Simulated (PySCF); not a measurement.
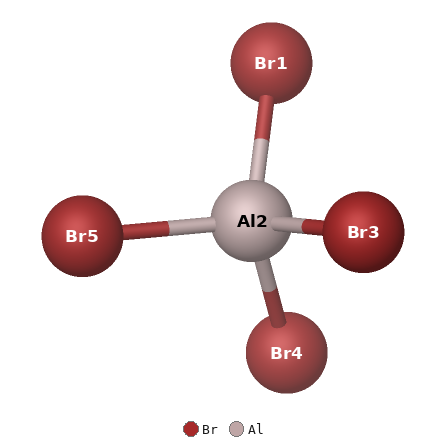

The species has charge −1 and is a spin singlet. The geometry was computed by an optimisation with PBE0-D3(BJ)/def2-SVP. No frequency run is at hand to confirm it as a minimum. Level of theory: delta-SCF UKS SCAN, pcX-2 on the ionised atom, pcseg-1 elsewhere, spin-free X2C (PySCF 2.14.0).

Give the core-electron binding energies (to vacuum; p and d levels without spin–orbit splitting) of Al2 1s, Al2 2p.

```tsv
atom	level	binding energy (eV)
Al2	1s	1564.0
Al2	2p	77.5
```

Time and hardware: the PySCF run behind this (5 atoms in its input) needed 7.8 s of wall time on one thread (processor not recorded).
